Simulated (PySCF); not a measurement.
## NMR shielding calculation, with input and output: C$_{7}$H$_{8}$O

- system: C$_{7}$H$_{8}$O, SMILES C=CC1=C(C)CC1=O
- method: GIAO KT2/6-31G* NMR shielding, non-relativistic, IEF-PCM acetone (PySCF 2.14.0)

The geometry comes from this level: GFN2-xTB. It belongs to a series of runs on one base structure; here: solvent acetone; KT2/6-31G*; aux def2-qzvpp-jkfit; conv 1e-07. Figures and captions count atoms from 1; the log counts them from 0 in places.

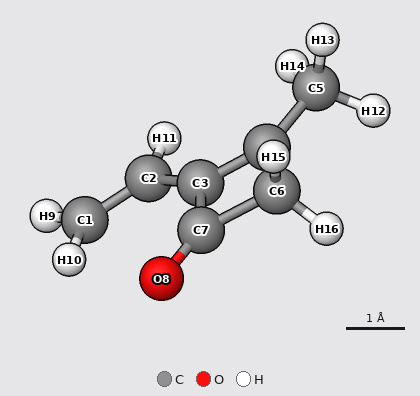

Fig. 1: The structure as given in the input (ball-and-stick view, seen at a tilt; atoms are numbered from 1 in the order of the input).

The input:
```
{"job": {"kind": "nmr", "xc": "KT2", "basis": "6-31G*", "solvent": "acetone", "pop": false, "scf": {"aux": "def2-qzvpp-jkfit", "conv": 1e-07}}, "charge": 0, "multiplicity": 1}
C      2.783701     0.416618    -0.128903
C      1.522797     0.818787    -0.001658
C      0.404206    -0.084172    -0.079859
C     -0.947883     0.051096    -0.014669
C     -1.886656     1.173852     0.158194
C     -1.241417    -1.423979    -0.190811
C      0.296748    -1.547232    -0.265790
O      1.044834    -2.470396    -0.416247
H      3.609701     1.104049    -0.066205
H      3.020690    -0.619697    -0.299154
H      1.284127     1.861905     0.168440
H     -2.478528     1.026475     1.062721
H     -2.582869     1.207311    -0.680701
H     -1.361551     2.123054     0.226120
H     -1.772455    -1.702858    -1.101111
H     -1.703044    -1.925869     0.659717
```

The first line tells a small driver script what to run in PySCF; the rest is the geometry in Å.

Machine: 1 CPU thread, shared host.

Run as:
```bash
OMP_NUM_THREADS=1 python <driver script> task.json out
```

What the program printed:
```
final grid: 132640 points
cycle   1  E = -352.4889453345  dE =  1.144e+00  |g| = 9.112e-01  |ddm| = 4.106e+00
cycle   2  E = -351.7841503943  dE =  7.048e-01  |g| = 1.976e+00  |ddm| = 3.288e+00
cycle   3  E = -352.6284990822  dE = -8.443e-01  |g| = 3.925e-01  |ddm| = 2.740e+00
cycle   4  E = -352.6680621441  dE = -3.956e-02  |g| = 8.757e-02  |ddm| = 5.756e-01
cycle   5  E = -352.6685343893  dE = -4.722e-04  |g| = 7.759e-02  |ddm| = 1.628e-01
cycle   6  E = -352.6702177799  dE = -1.683e-03  |g| = 1.145e-02  |ddm| = 8.794e-02
cycle   7  E = -352.6702515224  dE = -3.374e-05  |g| = 3.521e-03  |ddm| = 1.454e-02
cycle   8  E = -352.6702545992  dE = -3.077e-06  |g| = 5.545e-04  |ddm| = 4.421e-03
cycle   9  E = -352.6702546338  dE = -3.457e-08  |g| = 4.017e-04  |ddm| = 1.020e-03
cycle  10  E = -352.6702546773  dE = -4.347e-08  |g| = 8.683e-05  |ddm| = 5.597e-04
converged SCF energy = -352.6702546773

GIAO shielding tensors (ppm)
atom      isotropic    diamagn.    paramagn.     s11        s22        s33       span
  0 C       86.859     258.873    -172.014     -0.767     84.007    177.336    178.103
  1 C       84.254     261.322    -177.068     -6.894     87.570    172.087    178.981
  2 C       65.650     247.305    -181.655     -4.661     80.181    121.430    126.091
  3 C       38.337     252.309    -213.972    -56.878     10.513    161.376    218.255
  4 C      178.630     255.282     -76.652    160.381    185.840    189.670     29.290
  5 C      144.067     262.756    -118.689    111.103    153.475    167.624     56.521
  6 C       26.413     251.625    -225.213    -33.707     12.518    100.427    134.134
  7 O     -121.311     402.114    -523.425   -517.765   -173.521    327.354    845.119
  8 H       27.011      28.983      -1.971     25.152     26.217     29.665      4.513
  9 H       26.503      33.059      -6.557     24.286     25.136     30.086      5.800
 10 H       26.130      32.051      -5.921     23.940     24.896     29.553      5.613
 11 H       30.087      29.419       0.668     26.629     28.166     35.466      8.837
 12 H       30.090      29.291       0.800     26.562     28.319     35.390      8.828
 13 H       29.767      31.388      -1.621     25.795     29.442     34.063      8.268
 14 H       29.221      31.020      -1.798     26.499     28.588     32.577      6.078
 15 H       29.201      31.138      -1.937     26.506     28.556     32.541      6.034
```

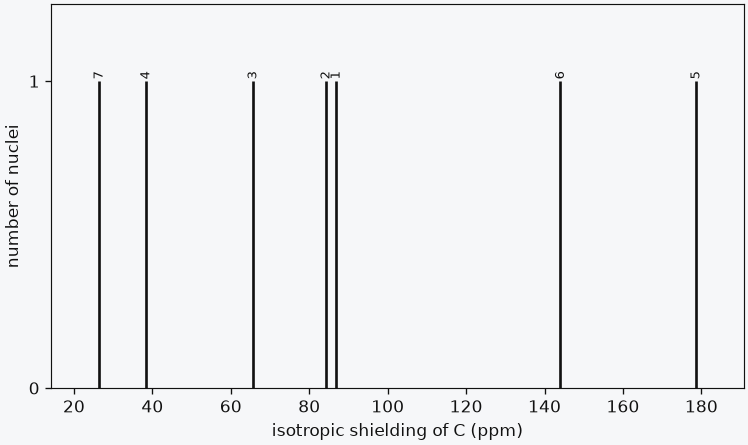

Fig. 2: Isotropic shieldings of the carbon nuclei in this fixed geometry, labelled by atom number; shielding grows to the right, so chemical shift grows to the left. The least shielded is C7 (26.4 ppm), the most shielded C5 (178.6 ppm).

Key numbers:

- outcome: converged
- total energy: −352.670255 hartree
- HOMO: −5.56 eV
- LUMO: −1.92 eV
- dipole moment: 4.90 D
- isotropic shielding, C: 26.4 to 178.6 ppm
- isotropic shielding, O: −121.3 ppm
- isotropic shielding, H: 26.1 to 30.1 ppm
- wall time: 8.9 s
- peak memory: 0.7 GiB

Settings chosen away from the usual ones: solvent acetone; KT2/6-31G*; aux def2-qzvpp-jkfit; conv 1e-07.

Hardware used: one thread of AMD EPYC 9R45. The machine was shared with other jobs.
